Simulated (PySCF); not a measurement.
**Run report: InPH4O, frequency calculation**

InPH4O, multiplicity 2, SMILES O[PH][InH2], set up with HF/SBKJC, ROHF, core potentials sbkjc (PySCF 2.14.0).

The geometry comes from this level: PBE0-D4/def2-TZVP symmetrised.

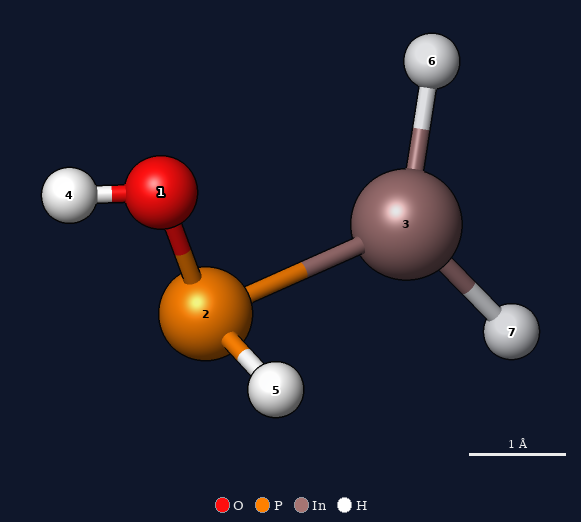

The structure (ball-and-stick view, seen at a tilt; atoms are numbered from 1 in the order of the input). Sticks mark near contacts.

**Input (input.py)**
```python
import numpy
from pyscf import gto, symm
from pyscf.hessian import thermo
from pyscf.geomopt.geometric_solver import kernel as optimise

mol = gto.Mole()
mol.atom = 'start.xyz'
mol.charge = 0
mol.max_memory = 1860
mol.basis = 'sbkjc'
mol.spin = 1
mol.verbose = 3
mol.ecp = {'O': 'sbkjc', 'P': 'sbkjc', 'In': 'sbkjc'}
mol.build()

mf = mol.RHF()
mf = mf.density_fit(auxbasis='def2-universal-jkfit')
converged, mol_eq = optimise(mf, maxsteps=30)
print('converged:', converged)
print(mol_eq.tostring())

mf.reset(mol_eq)
mol = mol_eq
mf.kernel()
etot = mf.e_tot
print('E(%s) = %.9f' % ('HF', etot))
hess = mf.Hessian().kernel()
modes = thermo.harmonic_analysis(mol, hess)
print('frequencies (1/cm)', numpy.round(modes['freq_wavenumber'], 1))
symm.geom.TOLERANCE = 1e-3  # for the symmetry number
th = thermo.thermo(mf, modes['freq_au'], 298.15, 101325)
thermo.dump_thermo(mol, th)
```

**File start.xyz**
```
7

O     -2.523940    -0.050648     0.003691
P     -1.302240    -0.567548    -1.011009
In     0.717460     0.168352     0.270391
H     -3.313740     0.114252    -0.517409
H     -1.163140    -1.919648    -0.567709
H      0.598760     1.425652     1.442491
H      2.230660    -0.553248    -0.149009
```

Machine: 1 thread of Arm Neoverse V1, 24 GiB of memory available, shared host.

Command:
```bash
OMP_NUM_THREADS=1 python input.py
```

**Log**
```
RuntimeError: Electron number 36 and spin 1 are not consistent
Note mol.spin = 2S = Nalpha - Nbeta, not 2S+1
```

**Outcome**

```tsv
quantity	value
outcome	refused by the program
```

**What went wrong**

Some settings of this run were drawn to be unusual or wrong (tied set to false; mult set to 2 (from 1); steps set to 30 (from 50)). The program refused the input: “RuntimeError”

Cost: the PySCF run behind this (7 atoms in its input) lasted 0.85 s of wall time on one thread of Arm Neoverse V1. The machine was shared with other jobs.
